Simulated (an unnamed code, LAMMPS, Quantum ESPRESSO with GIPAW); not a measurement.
# What 17O and 29Si NMR sees in a model aluminosilicate glass

The model is an aluminosilicate glass of 45 atoms, Si5Al8Sr5O27, relaxed by DFT.

```
Si Al Sr O
1.0
     8.57116    0.13864   -0.19868
     0.13864    8.15494    0.04378
    -0.19868    0.04378    8.65401
Si Al Sr O
5 8 5 27
Cartesian
  7.5547 3.6670 7.6295
  1.7271 7.1508 6.9085
  0.7686 5.4285 3.4269
  6.2324 6.4772 7.6401
  4.3423 5.5047 0.8720
  7.4347 7.2713 4.9287
  6.8475 2.3352 1.7189
  6.2460 5.1365 3.4559
  6.5717 2.2039 4.7354
  0.4806 0.5720 3.4473
  5.7695 7.8030 1.7429
  3.9487 4.9668 6.1696
  1.4022 4.8058 0.4976
  1.3809 2.6362 5.8608
  4.7007 1.6192 7.3956
  3.8903 7.7228 4.3166
  3.7363 3.1349 3.2747
  1.7890 0.3460 0.9029
  6.5948 7.4705 0.2072
  1.8487 4.4832 4.1573
  0.3456 7.1442 6.1204
  8.2951 1.3099 1.7681
  6.1296 7.2399 6.2087
  4.7501 5.6477 7.9066
  6.7592 2.9204 0.0380
  0.3988 4.8879 1.9250
  6.1598 7.1066 3.3400
  4.9566 4.9721 4.7127
  3.4075 3.4464 6.7093
  7.3241 2.9526 6.1788
  7.8979 5.6059 4.1303
  3.0920 4.4774 0.9931
  7.3231 5.2882 7.5656
  7.7079 0.8573 4.4015
  4.1000 7.0715 1.3861
  0.5882 3.4550 8.1933
  1.1928 7.0383 3.2373
  4.9655 1.6142 4.9708
  1.4673 6.4293 8.3817
  2.9180 6.3882 6.0823
  2.1754 0.5133 7.2020
  5.3095 1.3774 1.7275
  5.4990 4.9094 1.8268
  6.7114 3.2640 3.2947
  2.0383 1.3439 3.6810
```

Atoms are numbered through the whole cell, in this order.

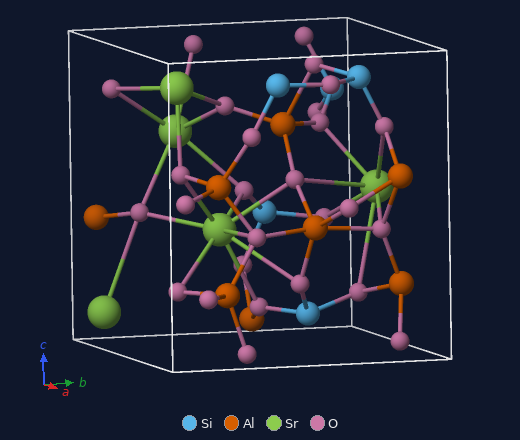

The relaxed model (silicon blue, aluminium orange, strontium green, oxygen pink).

| atom | surroundings | further | mean bond (Å) | bridge angle (°) |
| --- | --- | --- | --- | --- |
| Si1 | Q4 | next 3 Al, 1 Si | 1.634 | 140 |
| Si2 | Q3 | next 3 Al | 1.638 | 153 |
| Si3 | Q3 | next 4 Al (an anion bridges three) | 1.656 | 136 |
| Si4 | Q4 | next 3 Al, 2 Si (an anion bridges three) | 1.643 | 136 |
| Si5 | Q4 | next 4 Al, 1 Si (an anion bridges three) | 1.659 | 125 |
| O19 | bridging Al-O-Si | near 1 Sr | 1.693 | 137 |
| O20 | non-bridging Si-O | near 2 Sr | 1.610 | - |
| O21 | bridging Al-O-Si | - | 1.687 | 176 |
| O22 | bridging Al-O-Al | near 1 Sr | 1.771 | 125 |
| O23 | bridging Al-O-Si | near 2 Sr | 1.727 | 125 |
| O24 | O on 3 (AlSiSi) | - | 1.827 | - |
| O25 | bridging Al-O-Si | near 1 Sr | 1.699 | 137 |
| O26 | bridging Al-O-Si | - | 1.693 | 129 |
| O27 | O on 3 (AlAlAl) | near 1 Sr | 1.935 | - |
| O28 | bridging Al-O-Al | near 2 Sr | 1.790 | 168 |
| O29 | non-bridging Al-O | near 2 Sr | 1.702 | - |
| O30 | bridging Al-O-Si | near 2 Sr | 1.713 | 163 |
| O31 | O on 3 (AlAlSi) | - | 1.817 | - |
| O32 | bridging Al-O-Si | near 1 Sr | 1.707 | 126 |
| O33 | bridging Si-O-Si | - | 1.627 | 145 |
| O34 | O on 3 (AlAlAl) | - | 1.808 | - |
| O35 | bridging Al-O-Si | near 2 Sr | 1.762 | 107 |
| O36 | bridging Al-O-Si | near 1 Sr | 1.724 | 115 |
| O37 | bridging Al-O-Si | near 2 Sr | 1.738 | 144 |
| O38 | non-bridging Al-O | near 3 Sr | 1.727 | - |
| O39 | bridging Al-O-Si | near 1 Sr | 1.719 | 143 |
| O40 | bridging Al-O-Si | near 1 Sr | 1.698 | 141 |
| O41 | non-bridging Si-O | near 3 Sr | 1.662 | - |
| O42 | bridging Al-O-Al | near 2 Sr | 1.786 | 111 |
| O43 | bridging Al-O-Si | near 1 Sr | 1.710 | 142 |
| O44 | O on 3 (AlAlAl) | near 1 Sr | 1.855 | - |
| O45 | non-bridging Al-O | near 4 Sr | 1.754 | - |

Estimate the calculated NMR parameters of the sites listed (PBE; shieldings by GIPAW, field gradients by a separate PAW run).

Shifts follow from reference lines fitted to measured solids with this functional and these files. 29Si: δ = (307.6 − σ) / 1.246, zero at TMS, fitted to 11 measured sites in Al2Si2O5(OH)4, Al2SiO5, BaSiO3, Li2Si2O5, LiAlSi2O6, Mg3Si4O10(OH)2, Na2Si2O5, SiO2 and SrLi2SiO4 and others, with a scatter of 1.4 ppm (standard error over the points kept). Those crystals were relaxed in atoms and cell by the unnamed code on the PAW set used for this model (soft_1). The σ that goes into the line is σ_iso plus the shape term of a spherical sample, 8.2 ppm here. The silicon line rests on four-coordinate oxides alone.

σ_iso holds no macroscopic shape term. C_Q is for 17O.

```csv
atom,σ_iso (ppm),span (ppm),δ_iso (ppm),C_Q (MHz),η_Q
Si1,412.5,44.9,-90.8,-,-
Si2,414.5,66.1,-92.3,-,-
Si3,404.3,98.1,-84.2,-,-
Si4,410.5,96.9,-89.1,-,-
Si5,401.5,67.1,-81.9,-,-
O19,193.3,-,-,-4.23,0.14
O20,111.4,-,-,-3.62,0.39
O21,167.0,-,-,-4.87,0.18
O22,142.7,-,-,-2.69,0.15
O23,182.5,-,-,-4.10,0.47
O24,163.3,-,-,5.70,0.70
O25,182.6,-,-,-3.92,0.64
O26,198.4,-,-,-4.13,0.58
O27,140.2,-,-,-2.70,0.78
O28,181.1,-,-,-3.53,0.26
O29,36.5,-,-,-1.62,0.51
O30,195.1,-,-,-4.61,0.32
O31,164.9,-,-,4.33,0.90
O32,182.7,-,-,-4.03,0.38
O33,181.2,-,-,-5.83,0.21
O34,181.2,-,-,4.15,0.20
O35,157.7,-,-,-3.61,0.73
O36,191.3,-,-,-3.48,0.53
O37,169.8,-,-,-4.28,0.55
O38,48.8,-,-,-1.94,0.66
O39,158.2,-,-,-4.17,0.64
O40,149.6,-,-,-4.42,0.63
O41,86.1,-,-,-3.07,0.19
O42,181.7,-,-,2.20,0.23
O43,164.0,-,-,-4.09,0.22
O44,181.7,-,-,3.15,0.38
O45,60.0,-,-,2.11,0.64
```

Non-bridging oxygens have smaller couplings than bridging ones (mean P_Q 2.6 against 4.1 MHz), as their bonds to the modifiers are more ionic. Al-O-Si bridges have a mean P_Q of 4.3 MHz and Si-O-Si bridges 5.9 MHz, the drop that parts them in ¹⁷O MQMAS. The mean 29Si shift doesn't fall clearly at every step from Q3 to Q4 here (+1.0 ppm per bridge), as the usual order would have it; the next neighbours differ from site to site, which moves the shift too. The shares of structural units belong to this one small cell, cooled at 50 K/ps, and are not those of a real glass. Non-bridging oxygen on aluminium is rare in real glasses unless modifiers are in large excess, and a fast quench makes more of it. In tests on four oxide crystals this set-up gave field gradients 4 to 9 % above those of a second PAW code at oxygen, and 6 % below at Al in corundum. Semilocal functionals place the empty d states of Sr too low, which deshields neighbouring O and F too much. The response used a single k-point, (¼, ¼, ¼). In tests on three oxide cells of about 25 atoms that left errors of 1 to 3.5 ppm on Si and Al, under 1 ppm on B, Li and H and 5 to 12 ppm on O (r.m.s., against a shifted 2×2×2 mesh); other nuclei were not tested. Spans missed by up to 10 ppm on Si and Al and by tens of ppm on O, so none are given for anions.

Wall times in the study that this comes from, which may hold more runs than are used here (PBE, Sr5Al8Si5O27, 45 atoms), on shared hosts:

| program | run | k-mesh | cutoff | hardware | wall time |
| --- | --- | --- | --- | --- | --- |
| unnamed code | SCF and fields at the nuclei | 2×2×2 | 420 eV | 4 threads of Arm Neoverse V1 | 34 s |

Each time is that of one step. Some steps read the files of earlier runs, which need not all be listed here.

[Logs are printed without paths, hosts, clocks, repeated set-up lines and the standing remarks that a program may print on its own settings, such as how far it seeks lower states.]

[Hosts, paths, dates, database ids (printed as entryN), source tags and the programs' standing remarks are cut or masked in the printed files.]

[Where a shifted k mesh is named, it is that of the shielding runs; field gradients and relaxations by the unnamed code can have run on the unshifted mesh.]

[This study's Quantum ESPRESSO runs used a patched development version (8.0dev).]
